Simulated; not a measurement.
**Run report: WCl₃F₃, single-point calculation**

- system: WCl₃F₃, SMILES [F][W]([F])([F])([Cl])([Cl])[Cl]
- method: RKS r2SCANh/def2-SVP

The geometry comes from this level: PBE0-D4/def2-TZVP.

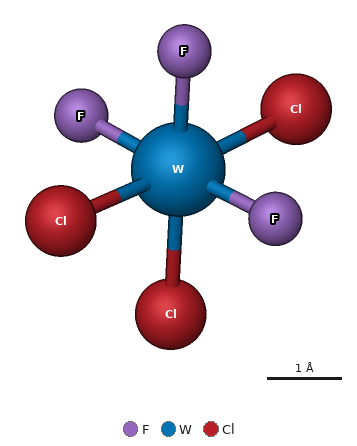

*The structure (ball-and-stick view, seen at a tilt). Sticks mark near contacts.*

Bond lengths as drawn: Cl–W 2.27 to 2.28 Å and F–W 1.84 to 1.85 Å.

**What the run reported**

```tsv
quantity	value
outcome	refused by the program
hardware	4 threads of Arm Neoverse V2, 23 GiB of memory available, shared host
```

The input was spoiled on purpose: periodic. The program refused the input: “YAML parse error: error: line 2 column 3: crystal: missing field `lattice` (a structure is typed as `lattice` and `atoms`, a molecule's as `atoms` in Å alone, or read from a run's directory, `checkpoint`) --> <input>:2:3 | 1 | crystal: 2 | periodic: [true, true, true] | ^ crystal: missing field `lattice` (a structure …”

**The input**
```yaml
crystal:
  periodic: [true, true, true]
  atoms:
    - {symbol: F, position_ang: [-0.410798, -1.436269, 1.141909]}
    - {symbol: W, position_ang: [-0.006587, -0.023042, 0.018306]}
    - {symbol: F, position_ang: [1.519906, 0.276394, 1.001912]}
    - {symbol: F, position_ang: [-1.548419, -0.376120, -0.922657]}
    - {symbol: Cl, position_ang: [0.488682, 1.708653, -1.358393]}
    - {symbol: Cl, position_ang: [-1.175642, 1.337568, 1.420810]}
    - {symbol: Cl, position_ang: [1.132848, -1.487194, -1.301877]}
basis:
  gaussian: {orbitals: def2-SVP, nuclear_model: gaussian}
hamiltonian: {xc: {name: r2SCANh}}
output: {forces: true}
```

Command:
```bash
dft run in.yaml --threads 4 --pin off --events-out ev --progress --plain --max-ram 11315MiB
```

**Output**
```
Error: YAML parse error: error: line 2 column 3: crystal: missing field `lattice` (a structure is typed as `lattice` and `atoms`, a molecule's as `atoms` in Å alone, or read from a run's directory, `checkpoint`)
 --> <input>:2:3
  |
1 | crystal:
2 |   periodic: [true, true, true]
  |   ^ crystal: missing field `lattice` (a structure is typed as `lattice` and `atoms`, a molecule's as `atoms` in Å alone, or read from a run's directory, `checkpoint`)
3 |   atoms:
4 |     - {symbol: F, position_ang: [-0.410798, -1.436269, 1.141909]}
  |
```

Cost: the run behind this (7 atoms in its input) lasted 0.05 s of wall time on 4 threads of Arm Neoverse V2. The machine was shared, and the program was a development build.
